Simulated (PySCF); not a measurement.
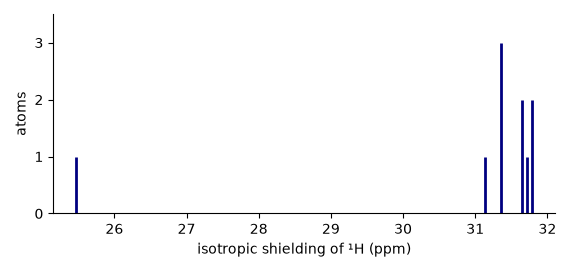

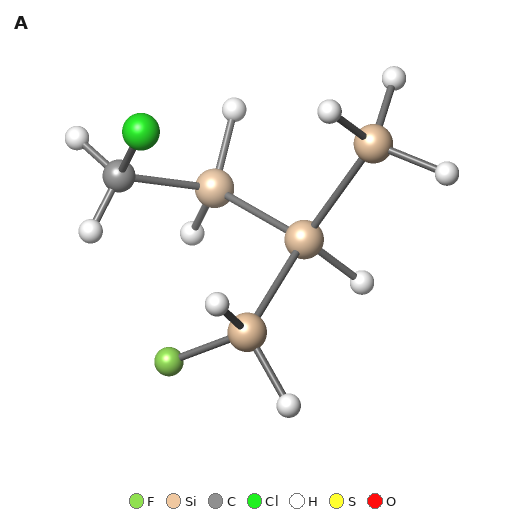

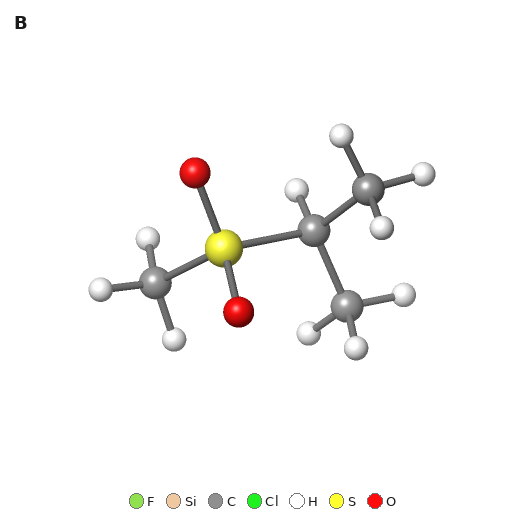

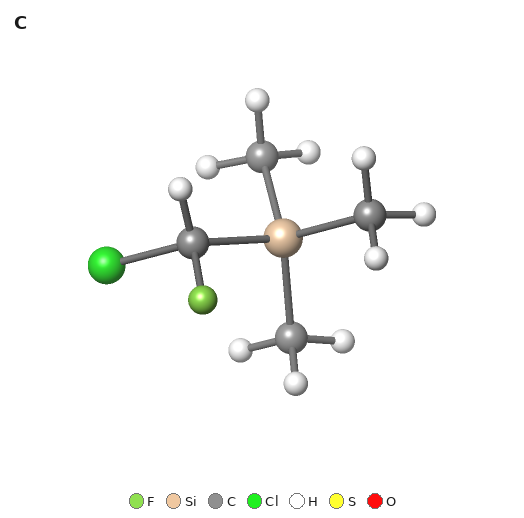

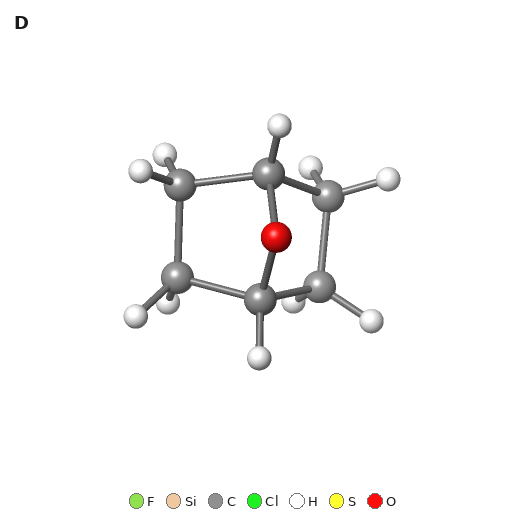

The sticks are computed shieldings of one of the molecules, for one fixed geometry (GFN2-xTB) with near-equal lines merged to their mean. Low shielding means a high chemical shift. Method: GIAO PBE0/pcSseg-1 NMR shielding, non-relativistic, gas phase (PySCF 2.14.0).

### Which molecule gives this pattern?

C, `C[Si](C)(C)[C@H](F)Cl`. Its 10 H atoms give lines at 25.47, 31.13, 31.35 (3 atoms), 31.65 (2 atoms), 31.71, 31.79 (2 atoms) ppm.

The geometry is semi-empirical. Around Si such bond lengths and angles can be off by a tenth of an ångström or more and by several degrees, and values that hang on the shape move with them.

Cost: 4 timed runs behind this (PBE0/pcSseg-1 NMR shielding; inputs of 17 atoms) took 20 to 34 s of wall time each, on one thread (processor not recorded).
